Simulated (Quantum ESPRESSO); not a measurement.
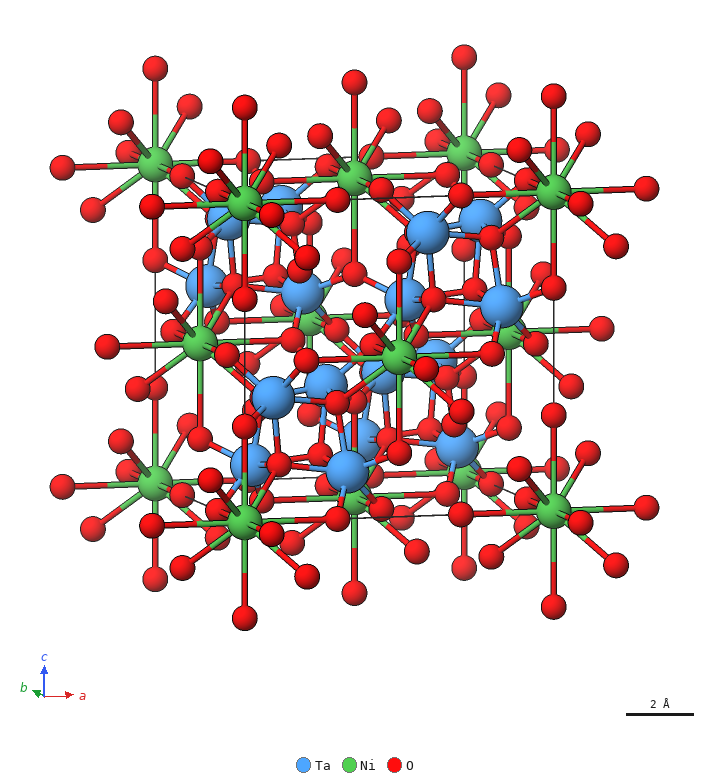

Fig. 1: The structure as given in the input (ball-and-stick view of the cell 4 times as large as that of the calculation, set on its symmetry axes, seen slightly off an axis; bonded neighbours outside the cell are drawn too). An atom can appear more than once, as a periodic image.

**Ta4NiO11: projected density-of-states run (part 1 of 4)**

Ta4NiO11 (F-43m, 16 atoms in the cell), computed with Kohn-Sham DFT of a periodic cell, PBE, SSSP 1.3 efficiency PBE, spin-polarised (Quantum ESPRESSO 7.5).

The structure was built on a prototype by a generator; it need not be a known phase.

### What the program printed
```
This program is part of the open-source Quantum ESPRESSO suite
     for quantum simulation of materials; please cite
         "P. Giannozzi et al., J. Phys.:Condens. Matter 21 395502 (2009);
         "P. Giannozzi et al., J. Phys.:Condens. Matter 29 465901 (2017);
         "P. Giannozzi et al., J. Chem. Phys. 152 154105 (2020);
          URL
     in publications or presentations arising from this work. More details at

     file O.pbe-n-kjpaw_psl.0.1.UPF: wavefunction(s)  2P renormalized
     Message from routine setup:
     using ibrav=0 with symmetry is DISCOURAGED, use correct ibrav instead

     K-points division:     npool     =       2
     Subspace diagonalization in iterative solution of the eigenvalue problem:
     a serial algorithm will be used

     --------------------
     sticks:   dense  smooth     PW     G-vecs:    dense   smooth      PW
     Min        1284     640    175                60711    21461    3095
     Max        1285     641    176                60714    21464    3098
     Sum        5137    2563    703               242849    85851   12387

     Using Slab Decomposition

     bravais-lattice index     =            0
     lattice parameter (alat)  =      13.0073  a.u.
     unit-cell volume          =    1556.1476 (a.u.)^3
     number of atoms/cell      =           16
     number of atomic types    =            3
     number of electrons       =       136.00
     number of Kohn-Sham states=           89
     kinetic-energy cutoff     =      55.0000  Ry
     charge density cutoff     =     440.0000  Ry
     scf convergence threshold =      3.2E-09
     mixing beta               =       0.3000
     number of iterations used =            8  plain     mixing
     Exchange-correlation= SLA  PW   PBX  PBC
                           (   1   4   3   4   0   0   0)

     celldm(1)=  13.007343  celldm(2)=   0.000000  celldm(3)=   0.000000
     celldm(4)=   0.000000  celldm(5)=   0.000000  celldm(6)=   0.000000

     crystal axes: (cart. coord. in units of alat)
               a(1) = (   0.000000   0.707107   0.707107 )
               a(2) = (   0.707107   0.000000   0.707107 )
               a(3) = (   0.707107   0.707107   0.000000 )

     reciprocal axes: (cart. coord. in units 2 pi/alat)
               b(1) = ( -0.707107  0.707107  0.707107 )
               b(2) = (  0.707107 -0.707107  0.707107 )
               b(3) = (  0.707107  0.707107 -0.707107 )

     PseudoPot. # 1 for Ta read from file:
     Ta_pbe_v1.uspp.F.UPF
     Pseudo is Ultrasoft + core correction, Zval = 13.0
     Generated by new atomic code, or converted to UPF format
     Using radial grid of  921 points,  7 beta functions with:
                l(1) =   0
                l(2) =   0
                l(3) =   1
                l(4) =   1
                l(5) =   2
                l(6) =   2
                l(7) =   3
     Q(r) pseudized with  6 coefficients,  rinner =    1.300   1.300   1.300
                                                       1.300   1.300   1.300
                                                       1.300

     PseudoPot. # 2 for Ni read from file:
     ni_pbe_v1.4.uspp.F.UPF
     Pseudo is Ultrasoft + core correction, Zval = 18.0
     Generated by new atomic code, or converted to UPF format
     Using radial grid of  865 points,  6 beta functions with:
                l(1) =   0
                l(2) =   0
                l(3) =   1
                l(4) =   1
                l(5) =   2
                l(6) =   2
     Q(r) pseudized with 10 coefficients,  rinner =    0.980   0.980   0.980
                                                       0.980   0.980

     PseudoPot. # 3 for O  read from file:
     O.pbe-n-kjpaw_psl.0.1.UPF
     Pseudo is Projector augmented-wave + core cor, Zval =  6.0
     Generated using "atomic" code by A. Dal Corso  v.5.0.99 svn rev. 10869
     Shape of augmentation charge: BESSEL
     Using radial grid of 1095 points,  4 beta functions with:
                l(1) =   0
                l(2) =   0
                l(3) =   1
                l(4) =   1
     Q(r) pseudized with 0 coefficients

     atomic species   valence    mass     pseudopotential
     Ta               13.00   180.94790     Ta( 1.00)
     Ni               18.00    58.69340     Ni( 1.00)
     O                 6.00    15.99900     O ( 1.00)

     Starting magnetic structure
     atomic species   magnetization
     Ta              0.000
     Ni              0.056
     O               0.000

      6 Sym. Ops. (no inversion) found

   Cartesian axes

     site n.     atom                  positions (alat units)
         1        Ta     tau(   1) = (   0.5231671   0.8910535   0.5231671  )
         2        Ta     tau(   2) = (   0.8910535   0.8910535   0.8910535  )
         3        Ta     tau(   3) = (   0.8910535   0.5231671   0.5231671  )
         4        Ta     tau(   4) = (   0.5231671   0.5231671   0.8910535  )
         5        Ni     tau(   5) = (   0.0000000   0.0000000   0.0000000  )
         6        O      tau(   6) = (   0.3535534   0.3535534   0.3535534  )
         7        O      tau(   7) = (   0.9284878   1.1928326   0.9284878  )
         8        O      tau(   8) = (   1.1928326   1.1928326   1.1928326  )
         9        O      tau(   9) = (   1.1928326   0.9284878   0.9284878  )
        10        O      tau(  10) = (   0.9284878   0.9284878   1.1928326  )
        11        O      tau(  11) = (   0.9896242   0.7071068   0.7071068  )
        12        O      tau(  12) = (   0.4245893   0.7071068   0.7071068  )
        13        O      tau(  13) = (   0.7071068   0.7071068   0.9896242  )
        14        O      tau(  14) = (   0.7071068   0.7071068   0.4245893  )
        15        O      tau(  15) = (   0.7071068   0.4245893   0.7071068  )
        16        O      tau(  16) = (   0.7071068   0.9896242   0.7071068  )

     number of k points=    13  Fermi-Dirac smearing, width (Ry)=  0.0037
                       cart. coord. in units 2pi/alat
        k(    1) = (   0.0000000   0.0000000   0.0000000), wk =   0.0156250
        k(    2) = (   0.1767767   0.1767767  -0.1767767), wk =   0.0937500
        k(    3) = (  -0.3535534  -0.3535534   0.3535534), wk =   0.0468750
        k(    4) = (   0.3535534   0.0000000   0.0000000), wk =   0.0937500
        k(    5) = (  -0.1767767  -0.5303301   0.5303301), wk =   0.1875000
        k(    6) = (   0.0000000  -0.3535534   0.3535534), wk =   0.0937500
        k(    7) = (  -0.7071068   0.0000000   0.0000000), wk =   0.0468750
        k(    8) = (  -0.7071068   0.3535534   0.0000000), wk =   0.0937500
        k(    9) = (   0.1767767   0.1767767   0.1767767), wk =   0.0312500
        k(   10) = (  -0.3535534  -0.3535534  -0.3535534), wk =   0.0156250
        k(   11) = (   0.5303301  -0.1767767   0.5303301), wk =   0.0937500
        k(   12) = (  -0.5303301  -0.5303301  -0.1767767), wk =   0.0937500
        k(   13) = (   0.3535534   0.0000000   0.3535534), wk =   0.0937500

     Dense  grid:   242849 G-vectors     FFT dimensions: (  90,  90,  90)

     Smooth grid:    85851 G-vectors     FFT dimensions: (  64,  64,  64)

     Check: negative core charge=   -0.000002
     Generating pointlists ...
     new r_m :   0.1147 (alat units)  1.4926 (a.u.) for type    1
     new r_m :   0.1582 (alat units)  2.0574 (a.u.) for type    2
     new r_m :   0.1147 (alat units)  1.4926 (a.u.) for type    3

     Initial potential from superposition of free atoms

     starting charge     133.9955, renormalised to     136.0000

     negative rho (up, down):  1.929E-01 1.929E-01
     Starting wfcs are  109 randomized atomic wfcs
     Checking if some PAW data can be deallocated...

     Self-consistent Calculation

     iteration #  1     ecut=    55.00 Ry     beta= 0.30
     Davidson diagonalization with overlap
     ethr =  1.00E-02,  avg # of iterations =  2.0

     negative rho (up, down):  1.944E-01 1.944E-01

     total energy              =   -1368.15818599 Ry
     estimated scf accuracy    <       9.06462920 Ry

     total magnetization       =    -0.01 Bohr mag/cell
     absolute magnetization    =     0.11 Bohr mag/cell

     iteration #  2     ecut=    55.00 Ry     beta= 0.30
     Davidson diagonalization with overlap
     ethr =  6.67E-03,  avg # of iterations =  2.0

     negative rho (up, down):  1.948E-01 1.948E-01

     total energy              =   -1364.18272998 Ry
     estimated scf accuracy    <      59.30648727 Ry

     total magnetization       =     0.05 Bohr mag/cell
     absolute magnetization    =     0.07 Bohr mag/cell

     iteration #  3     ecut=    55.00 Ry     beta= 0.30
     Davidson diagonalization with overlap
     ethr =  6.67E-03,  avg # of iterations =  2.0

     negative rho (up, down):  1.964E-01 1.964E-01

     total energy              =   -1370.32094647 Ry
     estimated scf accuracy    <       3.79872781 Ry

     total magnetization       =    -0.13 Bohr mag/cell
     absolute magnetization    =     0.23 Bohr mag/cell

     iteration #  4     ecut=    55.00 Ry     beta= 0.30
     Davidson diagonalization with overlap
     ethr =  2.79E-03,  avg # of iterations =  1.0

     negative rho (up, down):  1.980E-01 1.979E-01

     total energy              =   -1370.01136113 Ry
     estimated scf accuracy    <       2.72960146 Ry

     total magnetization       =    -0.55 Bohr mag/cell
     absolute magnetization    =     0.63 Bohr mag/cell

     iteration #  5     ecut=    55.00 Ry     beta= 0.30
     Davidson diagonalization with overlap
     ethr =  2.01E-03,  avg # of iterations =  1.0

     negative rho (up, down):  1.984E-01 1.984E-01

     total energy              =   -1369.97819132 Ry
     estimated scf accuracy    <       1.67020883 Ry

     total magnetization       =    -1.85 Bohr mag/cell
     absolute magnetization    =     1.91 Bohr mag/cell

     iteration #  6     ecut=    55.00 Ry     beta= 0.30
     Davidson diagonalization with overlap
     ethr =  1.23E-03,  avg # of iterations =  1.0

     negative rho (up, down):  1.987E-01 1.987E-01

     total energy              =   -1369.89875811 Ry
     estimated scf accuracy    <       1.25421734 Ry

     total magnetization       =     1.48 Bohr mag/cell
     absolute magnetization    =     1.85 Bohr mag/cell

     iteration #  7     ecut=    55.00 Ry     beta= 0.30
     Davidson diagonalization with overlap
     ethr =  9.22E-04,  avg # of iterations =  2.5

     negative rho (up, down):  1.992E-01 1.992E-01

     total energy              =   -1369.95859979 Ry
     estimated scf accuracy    <       1.38928218 Ry

     total magnetization       =    -1.93 Bohr mag/cell
     absolute magnetization    =     1.97 Bohr mag/cell

     iteration #  8     ecut=    55.00 Ry     beta= 0.30
     Davidson diagonalization with overlap
     ethr =  9.22E-04,  avg # of iterations =  2.6

     negative rho (up, down):  2.003E-01 2.003E-01

     total energy              =   -1369.99700118 Ry
     estimated scf accuracy    <       1.37061574 Ry

     total magnetization       =    -1.95 Bohr mag/cell
     absolute magnetization    =     2.01 Bohr mag/cell

     iteration #  9     ecut=    55.00 Ry     beta= 0.30
     Davidson diagonalization with overlap
     ethr =  9.22E-04,  avg # of iterations =  3.6

     negative rho (up, down):  2.002E-01 2.002E-01

     total energy              =   -1370.03581223 Ry
     estimated scf accuracy    <       3.35490467 Ry

     total magnetization       =    -2.70 Bohr mag/cell
     absolute magnetization    =     2.82 Bohr mag/cell

     iteration # 10     ecut=    55.00 Ry     beta= 0.30
     Davidson diagonalization with overlap
     ethr =  9.22E-04,  avg # of iterations =  1.0

     negative rho (up, down):  2.001E-01 2.001E-01

     total energy              =   -1370.03425921 Ry
     estimated scf accuracy    <       2.86760091 Ry

     total magnetization       =    -2.82 Bohr mag/cell
     absolute magnetization    =     2.93 Bohr mag/cell

     iteration # 11     ecut=    55.00 Ry     beta= 0.30
     Davidson diagonalization with overlap
     ethr =  9.22E-04,  avg # of iterations =  1.2

     negative rho (up, down):  2.005E-01 2.004E-01

     total energy              =   -1370.05974098 Ry
     estimated scf accuracy    <       2.59152352 Ry

     total magnetization       =    -2.72 Bohr mag/cell
     absolute magnetization    =     2.84 Bohr mag/cell

     iteration # 12     ecut=    55.00 Ry     beta= 0.30
     Davidson diagonalization with overlap
     ethr =  9.22E-04,  avg # of iterations =  1.2

     negative rho (up, down):  2.007E-01 2.006E-01

     total energy              =   -1370.07003030 Ry
     estimated scf accuracy    <       2.55917682 Ry

     total magnetization       =    -2.76 Bohr mag/cell
     absolute magnetization    =     2.98 Bohr mag/cell

     iteration # 13     ecut=    55.00 Ry     beta= 0.30
     Davidson diagonalization with overlap
     ethr =  9.22E-04,  avg # of iterations =  1.1

     negative rho (up, down):  2.008E-01 2.008E-01

     total energy              =   -1369.99364501 Ry
     estimated scf accuracy    <       2.57151806 Ry

     total magnetization       =    -2.81 Bohr mag/cell
     absolute magnetization    =     3.04 Bohr mag/cell

     iteration # 14     ecut=    55.00 Ry     beta= 0.30
     Davidson diagonalization with overlap
     ethr =  9.22E-04,  avg # of iterations =  1.0

     negative rho (up, down):  2.007E-01 2.007E-01

     total energy              =   -1370.00905146 Ry
     estimated scf accuracy    <       1.89136038 Ry

     total magnetization       =    -2.56 Bohr mag/cell
     absolute magnetization    =     2.82 Bohr mag/cell

     iteration # 15     ecut=    55.00 Ry     beta= 0.30
     Davidson diagonalization with overlap
     ethr =  9.22E-04,  avg # of iterations =  1.1

     negative rho (up, down):  2.022E-01 2.022E-01

     total energy              =   -1369.61150729 Ry
     estimated scf accuracy    <       2.03795020 Ry

     total magnetization       =    -2.64 Bohr mag/cell
     absolute magnetization    =     2.87 Bohr mag/cell

     iteration # 16     ecut=    55.00 Ry     beta= 0.30
     Davidson diagonalization with overlap
     ethr =  9.22E-04,  avg # of iterations =  5.4

     negative rho (up, down):  2.004E-01 2.004E-01

     total energy              =   -1368.52754177 Ry
     estimated scf accuracy    <      66.54643919 Ry

     total magnetization       =     0.75 Bohr mag/cell
     absolute magnetization    =     1.41 Bohr mag/cell

     iteration # 17     ecut=    55.00 Ry     beta= 0.30
     Davidson diagonalization with overlap
     ethr =  9.22E-04,  avg # of iterations =  2.5

     negative rho (up, down):  2.009E-01 2.009E-01

     total energy              =   -1369.88846028 Ry
     estimated scf accuracy    <       1.94061566 Ry

     total magnetization       =     1.96 Bohr mag/cell
     absolute magnetization    =     2.17 Bohr mag/cell

     iteration # 18     ecut=    55.00 Ry     beta= 0.30
     Davidson diagonalization with overlap
     ethr =  9.22E-04,  avg # of iterations =  1.2

     negative rho (up, down):  2.009E-01 2.009E-01

     total energy              =   -1369.91602010 Ry
     estimated scf accuracy    <       0.08486291 Ry

     total magnetization       =    -0.51 Bohr mag/cell
     absolute magnetization    =     2.12 Bohr mag/cell

     iteration # 19     ecut=    55.00 Ry     beta= 0.30
     Davidson diagonalization with overlap
     ethr =  6.24E-05,  avg # of iterations =  6.9

     negative rho (up, down):  2.008E-01 2.008E-01

     total energy              =   -1369.92116198 Ry
     estimated scf accuracy    <       0.53205152 Ry

     total magnetization       =    -1.44 Bohr mag/cell
     absolute magnetization    =     2.12 Bohr mag/cell

     iteration # 20     ecut=    55.00 Ry     beta= 0.30
     Davidson diagonalization with overlap
     ethr =  6.24E-05,  avg # of iterations =  1.0

     negative rho (up, down):  2.008E-01 2.008E-01

     total energy              =   -1369.90918573 Ry
     estimated scf accuracy    <       0.64215584 Ry

     total magnetization       =    -1.58 Bohr mag/cell
     absolute magnetization    =     2.11 Bohr mag/cell
```

A run of the Quantum ESPRESSO calculation behind this (16 atoms in its input) took 6.3 min of wall time on 8 MPI ranks of Intel Xeon 6975P-C (Granite Rapids). The host was shared with other jobs, which can slow a run.
